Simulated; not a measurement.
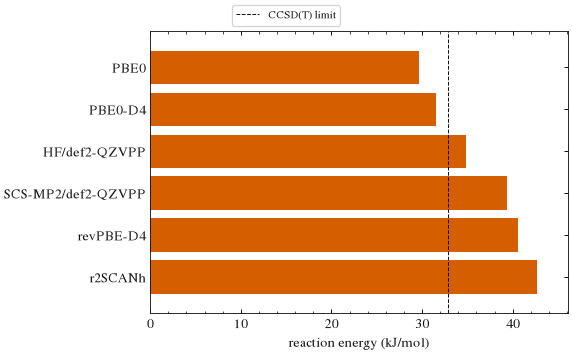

Electronic reaction energy of GeIClF₂ ([F][Ge]([F])([Cl])[I]) + H₂ ([H][H]) → GeHIClF ([F][GeH]([Cl])[I]) + HF (F) (SMILES in brackets) at several levels (functionals in def2-TZVPP unless a basis is named), isolated molecules at PBE0-D4 triple-zeta geometries, minima by their frequencies, no zero-point or thermal terms. The line is frozen-core CCSD(T) at the basis limit (MP2 extrapolated from triple and quadruple zeta, plus CCSD(T) less MP2 in a smaller set). No dispersion term is added to PBE0 and r2SCANh. The distance of SCS-MP2/def2-QZVPP to the limit includes basis error. Core potentials past Kr. The limit lies 4.9 kJ/mol from CCSD(T)/def2-TZVPP, so the line itself is uncertain by a part of that.

> What do zero-point energy and temperature add?

Zero-point change 12.9 kJ/mol; at 298.15 K and 1 bar the CCSD(T) limit plus thermal terms gives an enthalpy of reaction of 43.2 and a free energy of 36.3 kJ/mol (harmonic PBE0-D4 modes, ideal gas).

> Which level comes closest to the line (CCSD(T) limit), and which misses most?

Closest PBE0-D4 (31.6 kJ/mol), against 32.9 kJ/mol; farthest r2SCANh (42.7 kJ/mol).

Known limits of this run: no scalar relativity up to krypton; outer-core shells are correlated without core-valence functions, which makes the correlated values less sure; spin-orbit coupling is left out, and with I it can shift these values.
